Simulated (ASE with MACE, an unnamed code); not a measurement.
The Lowdin charge (valence less population) computed for amorphous Bi3.2O66.1Te30.6.

Level of theory: Kohn-Sham DFT, PBE, PAW (set soft_2, large core), plane waves, in the unnamed code. Settings: cutoff 420 eV, 1×1×1 k-mesh, Gaussian occupations, smearing width 0.025 eV, threads 4, outputs asked (dos, eigenvalues, forces, populations, stress), repeats 1×1×1. One k-point samples the zone, so gaps and level spacings can miss the band edges. The program's warnings: datasets by core. Only the Γ point is sampled, in a cell whose shortest periodic width is 13 Å. Spin–orbit coupling is left out, which matters for the levels of the heavy elements.

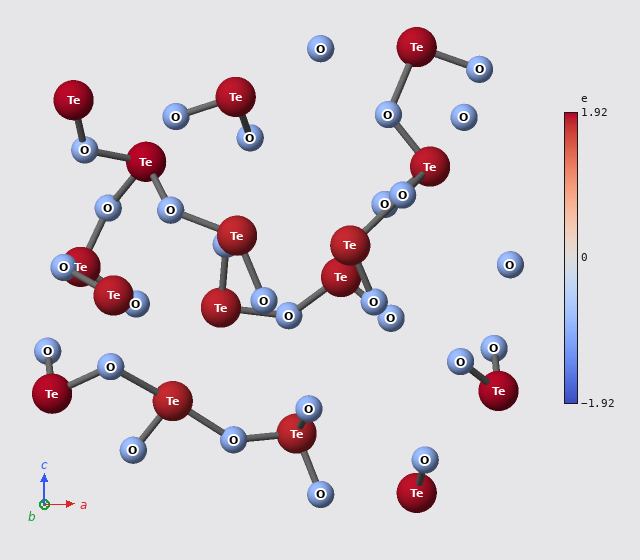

Atoms coloured by Lowdin charge (valence less population). Drawn is a slice 4 Å thick, seen along the normal of the ac plane. Bonds to atoms that aren't drawn are left out.

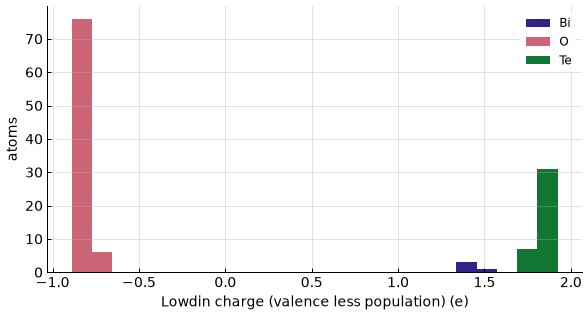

Lowdin charge (valence less population) as a stacked histogram.

Q: Describe the result.

Of the Lowdin charge (valence less population) by atom, the largest in size is 1.92 e, on Te116; means by element: Bi 1.44, O -0.83, Te 1.85. Electrons move towards the most electronegative element, O, which turns negative.

Wall times in the study that this comes from, which may hold more runs than are used here (Bi2Te19O41, 124 atoms), all on 4 threads of Arm Neoverse V2, shared host:

| program | run | level | k-mesh | cutoff | runs | wall time |
| --- | --- | --- | --- | --- | --- | --- |
| unnamed code | SCF and DOS | PBE | 1×1×1 | 420 eV | 2 | 56 to 61 s each |
| unnamed code | relaxation of atoms | PBE | 1×1×1 | 420 eV | 1 | 19 min |

[Hosts, paths, dates, database ids (printed as entryN), source tags and the programs' standing remarks are cut or masked in the printed files.]
